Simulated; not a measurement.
# CH₈SiTe: geometry optimisation

Aim: relax CH₈SiTe at this level.

The runs use an electronic-structure code; RKS B3LYP-D4/def2-SVPD.

## (1) Starting geometry

11 atoms, charge 0, spin multiplicity 1.

Atoms are counted from 1 here; the program's logs count them from 0.

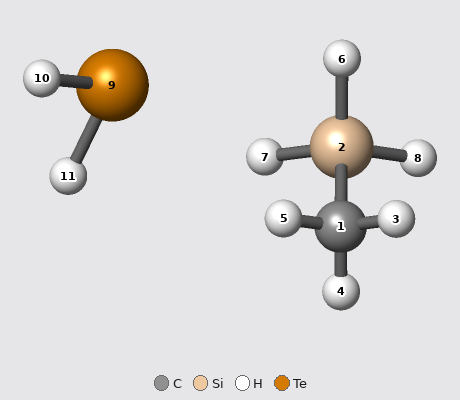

As it starts; carbon grey, silicon light orange, hydrogen white, tellurium orange; atoms are numbered from 1 in the order of the file.

Geometry (Å):

```xyz
11
charge 0, multiplicity 1
C    -0.7524   -0.6409   -1.2641
Si    0.6112    0.6627   -1.1707
H    -0.5048   -1.4205   -2.0108
H    -1.7183   -0.1838   -1.5556
H    -0.8829   -1.1322   -0.2804
H     1.9294    0.0452   -0.7903
H     0.2795    1.7109   -0.1381
H     0.7810    1.3591   -2.4941
Te    0.6737   -0.0003    2.7172
H     0.4190   -1.0792    3.9817
H    -0.8355    0.6791    3.0052
```

## (2) Relaxation

Contents of input.yaml:

```yaml
crystal:
  periodic: [false, false, false]
  atoms:
    - { symbol: C, position_ang: [-0.752423, -0.640852, -1.264062] }
    - { symbol: Si, position_ang: [0.611199, 0.662702, -1.170654] }
    - { symbol: H, position_ang: [-0.504782, -1.420541, -2.010764] }
    - { symbol: H, position_ang: [-1.718339, -0.183828, -1.555643] }
    - { symbol: H, position_ang: [-0.882867, -1.132189, -0.280388] }
    - { symbol: H, position_ang: [1.929387, 0.045194, -0.790349] }
    - { symbol: H, position_ang: [0.279542, 1.710865, -0.138095] }
    - { symbol: H, position_ang: [0.78096, 1.359068, -2.494129] }
    - { symbol: Te, position_ang: [0.673698, -0.00025, 2.717185] }
    - { symbol: H, position_ang: [0.418977, -1.079159, 3.981727] }
    - { symbol: H, position_ang: [-0.835453, 0.679091, 3.005171] }
basis:
  gaussian: { orbitals: def2-SVPD }
hamiltonian:
  xc: { name: B3LYP }
  dispersion: d4
output:
  forces: true
relax:
  f_tol: 0.003
  max_steps: 120
```

Launch:

```bash
$ dft run input.yaml --threads 1 --pin off --max-ram 2560MiB --backend cpu --events-out ev --progress --plain --runs-dir out
```

Standard output:

```text
Warning: RAYON_NUM_THREADS=1 ignored (pool sized by the plan → 1); use --threads N
The last accepted step is kept in <dir> (removed where the run ends without a failure and the disk answers)
Engine: dft, aarch64-unknown-linux-gnu
Functional definition: B3LYP
  parameter a0 = 0.2
  parameter ax = 0.72
  parameter ac = 0.81
  exchange = (1 - a0 - ax)*slater_x + ax*b88_x + a0*exact_x
  correlation = (1 - ac)*vwn_rpa_c + ac*lyp_c
1624 factors; integrals over basis functions are off by at most 3.4e-4 eV
mean field evaluation 1: about -16333.2880 eV, gradient 4.3e1 eV
mean field evaluation 2: about -16330.4521 eV, gradient 5.1e1 eV
mean field evaluation 4: about -16337.8586 eV, gradient 7.2e-1 eV
mean field evaluation 8: about -16337.8628 eV, gradient 1.1e-2 eV
mean field -16337.86281932 eV, -600.4053844088 hartree, gradient 3.7e-5 eV, S^2 0.000000; 0 other end points of the search recorded, 0 dependent functions left out
the calculation of the forces begins
reference -16337.86316741 eV, -600.4053972009 hartree; 26, 26 occupied and 117, 117 virtual orbitals, 1624 factors
relax step   1: F+E_penalty+E_count = -16338.17890522 eV  Δ(F+E_penalty+E_count) = +0.000e0 eV  max|allowed force component| = 2.305e-1 eV/Å  Δτ_max = 0.0000 Å  (24 SCF iters, accepted)
these checks for a lower state are left out or cut short: starts, cluster_reference, orbital_swaps, neighbouring_geometries, increment
1624 factors; integrals over basis functions are off by at most 3.2e-4 eV
mean field evaluation 16: about -16337.8754 eV, gradient 6.5e-3 eV
mean field -16337.87844815 eV, -600.4059587577 hartree, gradient 4.9e-5 eV, S^2 0.000000; 0 other end points of the search recorded, 0 dependent functions left out
the calculation of the forces begins
reference -16337.87879697 eV, -600.4059715766 hartree; 26, 26 occupied and 117, 117 virtual orbitals, 1624 factors
relax step   2: F+E_penalty+E_count = -16338.18691376 eV  Δ(F+E_penalty+E_count) = -8.009e-3 eV  max|allowed force component| = 1.431e-1 eV/Å  Δτ_max = 0.0746 Å  (25 SCF iters, accepted)
these checks for a lower state are left out or cut short: starts, cluster_reference, orbital_swaps, neighbouring_geometries, increment
1624 factors; integrals over basis functions are off by at most 3.2e-4 eV
mean field -16337.87670463 eV, -600.4058946846 hartree, gradient 5.1e-5 eV, S^2 0.000000; 0 other end points of the search recorded, 0 dependent functions left out
the calculation of the forces begins
reference -16337.87705230 eV, -600.4059074613 hartree; 26, 26 occupied and 117, 117 virtual orbitals, 1624 factors
relax step   3: F+E_penalty+E_count = -16338.18913095 eV  Δ(F+E_penalty+E_count) = -2.217e-3 eV  max|allowed force component| = 2.485e-2 eV/Å  Δτ_max = 0.0373 Å  (26 SCF iters, accepted)
[... from here on, the SCF cycles and remarks between the steps are left out ...]
relax step   4: F+E_penalty+E_count = -16338.18927782 eV  Δ(F+E_penalty+E_count) = -1.469e-4 eV  max|allowed force component| = 8.981e-3 eV/Å  Δτ_max = 0.0057 Å  (22 SCF iters, accepted)
relax step   5: F+E_penalty+E_count = -16338.18941521 eV  Δ(F+E_penalty+E_count) = -1.374e-4 eV  max|allowed force component| = 1.365e-2 eV/Å  Δτ_max = 0.0088 Å  (22 SCF iters, accepted)
relax step   6: F+E_penalty+E_count = -16338.18998537 eV  Δ(F+E_penalty+E_count) = -5.702e-4 eV  max|allowed force component| = 4.311e-2 eV/Å  Δτ_max = 0.0584 Å  (24 SCF iters, accepted)
relax step   7: F+E_penalty+E_count = -16338.19045161 eV  Δ(F+E_penalty+E_count) = -4.662e-4 eV  max|allowed force component| = 1.138e-1 eV/Å  Δτ_max = 0.1287 Å  (26 SCF iters, accepted)
relax step   8: F+E_penalty+E_count = -16338.19155725 eV  Δ(F+E_penalty+E_count) = -1.106e-3 eV  max|allowed force component| = 5.406e-2 eV/Å  Δτ_max = 0.0619 Å  (24 SCF iters, accepted)
relax step   9: F+E_penalty+E_count = -16338.19132416 eV  Δ(F+E_penalty+E_count) = +2.331e-4 eV  max|allowed force component| = 9.513e-2 eV/Å  Δτ_max = 0.0285 Å  (24 SCF iters, rejected (line search))
relax step  10: F+E_penalty+E_count = -16338.19194689 eV  Δ(F+E_penalty+E_count) = -3.896e-4 eV  max|allowed force component| = 1.091e-2 eV/Å  Δτ_max = 0.0136 Å  (25 SCF iters, accepted)
relax step  11: F+E_penalty+E_count = -16338.19198971 eV  Δ(F+E_penalty+E_count) = -4.282e-5 eV  max|allowed force component| = 1.541e-2 eV/Å  Δτ_max = 0.0075 Å  (22 SCF iters, accepted)
relax step  12: F+E_penalty+E_count = -16338.19087490 eV  Δ(F+E_penalty+E_count) = +1.115e-3 eV  max|allowed force component| = 9.769e-2 eV/Å  Δτ_max = 0.0989 Å  (23 SCF iters, rejected (line search))
relax step  13: F+E_penalty+E_count = -16338.19252828 eV  Δ(F+E_penalty+E_count) = -5.386e-4 eV  max|allowed force component| = 1.342e-2 eV/Å  Δτ_max = 0.0473 Å  (24 SCF iters, accepted)
relax step  14: F+E_penalty+E_count = -16338.19269802 eV  Δ(F+E_penalty+E_count) = -1.697e-4 eV  max|allowed force component| = 4.796e-2 eV/Å  Δτ_max = 0.0740 Å  (23 SCF iters, accepted)
relax step  15: F+E_penalty+E_count = -16338.19288342 eV  Δ(F+E_penalty+E_count) = -1.854e-4 eV  max|allowed force component| = 1.576e-2 eV/Å  Δτ_max = 0.0208 Å  (22 SCF iters, accepted)
relax step  16: F+E_penalty+E_count = -16338.19297374 eV  Δ(F+E_penalty+E_count) = -9.033e-5 eV  max|allowed force component| = 8.718e-3 eV/Å  Δτ_max = 0.0102 Å  (22 SCF iters, accepted)
relax step  17: F+E_penalty+E_count = -16338.19306177 eV  Δ(F+E_penalty+E_count) = -8.802e-5 eV  max|allowed force component| = 1.209e-2 eV/Å  Δτ_max = 0.0229 Å  (24 SCF iters, accepted)
relax step  18: F+E_penalty+E_count = -16338.19306859 eV  Δ(F+E_penalty+E_count) = -6.819e-6 eV  max|allowed force component| = 8.879e-3 eV/Å  Δτ_max = 0.0163 Å  (24 SCF iters, accepted)
relax step  19: F+E_penalty+E_count = -16338.19310359 eV  Δ(F+E_penalty+E_count) = -3.500e-5 eV  max|allowed force component| = 4.449e-3 eV/Å  Δτ_max = 0.0032 Å  (19 SCF iters, accepted)
relax step  20: F+E_penalty+E_count = -16338.19311870 eV  Δ(F+E_penalty+E_count) = -1.511e-5 eV  max|allowed force component| = 4.303e-3 eV/Å  Δτ_max = 0.0101 Å  (22 SCF iters, accepted)
relax step  21: F+E_penalty+E_count = -16338.19313752 eV  Δ(F+E_penalty+E_count) = -1.881e-5 eV  max|allowed force component| = 1.970e-3 eV/Å  Δτ_max = 0.0092 Å  (22 SCF iters, accepted)
relax step  22: F+E_penalty+E_count = -16338.19316331 eV  Δ(F+E_penalty+E_count) = -2.579e-5 eV  max|allowed force component| = 2.939e-3 eV/Å  Δτ_max = 0.0230 Å  (24 SCF iters, accepted)
relax step  23: F+E_penalty+E_count = -16338.19317109 eV  Δ(F+E_penalty+E_count) = -7.785e-6 eV  max|allowed force component| = 2.820e-3 eV/Å  Δτ_max = 0.0110 Å  (22 SCF iters, accepted)
relax step  24: F+E_penalty+E_count = -16338.19318090 eV  Δ(F+E_penalty+E_count) = -9.806e-6 eV  max|allowed force component| = 4.644e-3 eV/Å  Δτ_max = 0.0146 Å  (22 SCF iters, accepted)
relax step  25: F+E_penalty+E_count = -16338.19319214 eV  Δ(F+E_penalty+E_count) = -1.124e-5 eV  max|allowed force component| = 6.033e-3 eV/Å  Δτ_max = 0.0178 Å  (22 SCF iters, accepted)
relax step  26: F+E_penalty+E_count = -16338.19318371 eV  Δ(F+E_penalty+E_count) = +8.426e-6 eV  max|allowed force component| = 6.813e-3 eV/Å  Δτ_max = 0.0205 Å  (23 SCF iters, rejected (line search))
these checks for a lower state are left out or cut short: starts, cluster_reference, orbital_swaps, neighbouring_geometries, increment
1624 factors; integrals over basis functions are off by at most 3.4e-4 eV
mean field -16337.87809740 eV, -600.4059458678 hartree, gradient 1.2e-5 eV, S^2 0.000000; 0 other end points of the search recorded, 0 dependent functions left out
the calculation of the forces begins
reference -16337.87844282 eV, -600.4059585620 hartree; 26, 26 occupied and 117, 117 virtual orbitals, 1624 factors
relax step  27: F+E_penalty+E_count = -16338.19320025 eV  Δ(F+E_penalty+E_count) = -8.116e-6 eV  max|allowed force component| = 2.889e-3 eV/Å  Δτ_max = 0.0099 Å  (22 SCF iters, accepted)
1624 factors; integrals over basis functions are off by at most 3.4e-4 eV
mean field evaluation 160: about -16333.2394 eV, gradient 4.4e1 eV
mean field -16337.87809740 eV, -600.4059458678 hartree, gradient 1.2e-5 eV, S^2 0.000000; 1 other end points of the search recorded, 0 dependent functions left out
the calculation of the forces begins
reference -16337.87844282 eV, -600.4059585620 hartree; 26, 26 occupied and 117, 117 virtual orbitals, 1624 factors
Total energy: -16338.19354568 eV, -600.4175383784 hartree
Atom 0 at    -0.728707    -0.653606    -1.246790 Å, force     0.000280     0.001501    -0.002065 eV/Å
Atom 1 at     0.624101     0.655193    -1.163563 Å, force     0.000069     0.000641     0.000235 eV/Å
Atom 2 at    -0.572793    -1.327638    -2.102544 Å, force    -0.000179     0.000336     0.000673 eV/Å
Atom 3 at    -1.720505    -0.189883    -1.357675 Å, force     0.000329    -0.000322     0.000460 eV/Å
Atom 4 at    -0.735552    -1.260392    -0.329698 Å, force    -0.000458    -0.001217     0.000900 eV/Å
Atom 5 at     1.965829     0.026786    -0.995388 Å, force    -0.000442     0.000077     0.000247 eV/Å
Atom 6 at     0.397990     1.571519    -0.004954 Å, force     0.000087    -0.000743    -0.000890 eV/Å
Atom 7 at     0.640724     1.484556    -2.403854 Å, force     0.000181    -0.000311     0.000491 eV/Å
Atom 8 at     0.693495    -0.069853     2.764555 Å, force    -0.002699     0.001559    -0.000106 eV/Å
Atom 9 at     0.233185    -0.914017     4.132151 Å, force    -0.000059     0.000673    -0.000362 eV/Å
Atom 10 at    -0.797869     0.677436     2.707759 Å, force     0.002889    -0.002193     0.000415 eV/Å
Dipole moment:    -0.123770    -0.115192    -0.016685 e Å
```

Wall time 3.6 min (1 thread of Arm Neoverse V2, shared host); peak memory 0.38 GiB.

Step by step: (the energy doesn't fall at every step)

```csv
step,energy from step 1 (eV),largest force component (eV/Å)
1,0.0000,0.2305
2,-0.0080,0.1431
3,-0.0102,0.0249
4,-0.0104,0.0090
5,-0.0105,0.0136
6,-0.0111,0.0431
7,-0.0115,0.1138
8,-0.0127,0.0541
9,-0.0124,0.0951
10,-0.0130,0.0109
11,-0.0131,0.0154
12,-0.0120,0.0977
13,-0.0136,0.0134
14,-0.0138,0.0480
15,-0.0140,0.0158
16,-0.0141,0.0087
17,-0.0142,0.0121
18,-0.0142,0.0089
19,-0.0142,0.0044
20,-0.0142,0.0043
21,-0.0142,0.0020
22,-0.0143,0.0029
23,-0.0143,0.0028
24,-0.0143,0.0046
25,-0.0143,0.0060
26,-0.0143,0.0068
27,-0.0143,0.0029
```

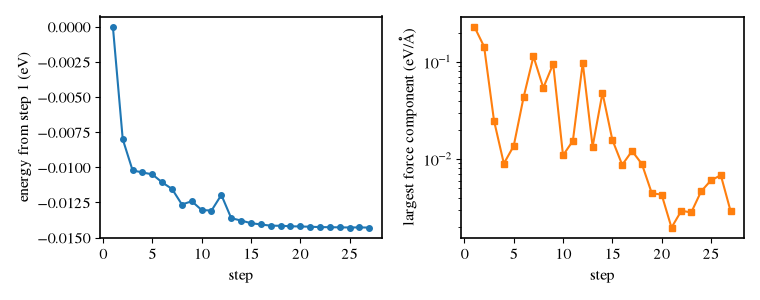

Energy and largest force along the relaxation.

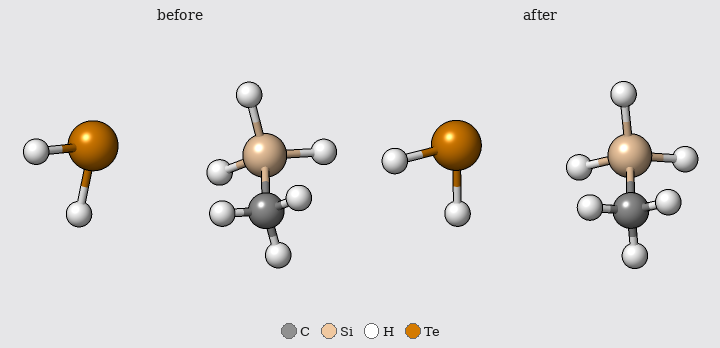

Before and after, at one scale.

Bond lengths before and after, largest changes first:

```csv
bond,before (Å),after (Å),change (Å)
Si2–H7,1.508,1.494,-0.014
Si2–H6,1.505,1.491,-0.013
Si2–H8,1.505,1.492,-0.013
Te9–H11,1.680,1.669,-0.011
Te9–H10,1.682,1.672,-0.010
C1–H5,1.107,1.100,-0.008
C1–H4,1.108,1.100,-0.007
C1–H3,1.108,1.100,-0.007
```

## (3) What came out

| quantity | value |
| --- | --- |
| energy gained | 0.0143 eV |
| root mean square move | 0.196 Å |
| dipole moment | 0.82 D |

What this shows: Bond lengths: C1–Si2 1.884 Å, C1–H3 1.100 Å, C1–H4 1.100 Å, C1–H5 1.100 Å, Si2–H6 1.491 Å, Si2–H7 1.494 Å, Si2–H8 1.492 Å, Te9–H10 1.672 Å, Te9–H11 1.669 Å. Angles: Si2–C1–H3 111.0°, Si2–C1–H4 111.0°, Si2–C1–H5 110.5°, H3–C1–H4 107.9°, H3–C1–H5 108.1°, H4–C1–H5 108.1°, C1–Si2–H6 111.0°, C1–Si2–H7 110.6°, C1–Si2–H8 110.9°, H6–Si2–H7 107.9°, H6–Si2–H8 108.5°, H7–Si2–H8 107.8°, H10–Te9–H11 90.5°. No frequencies were computed here.
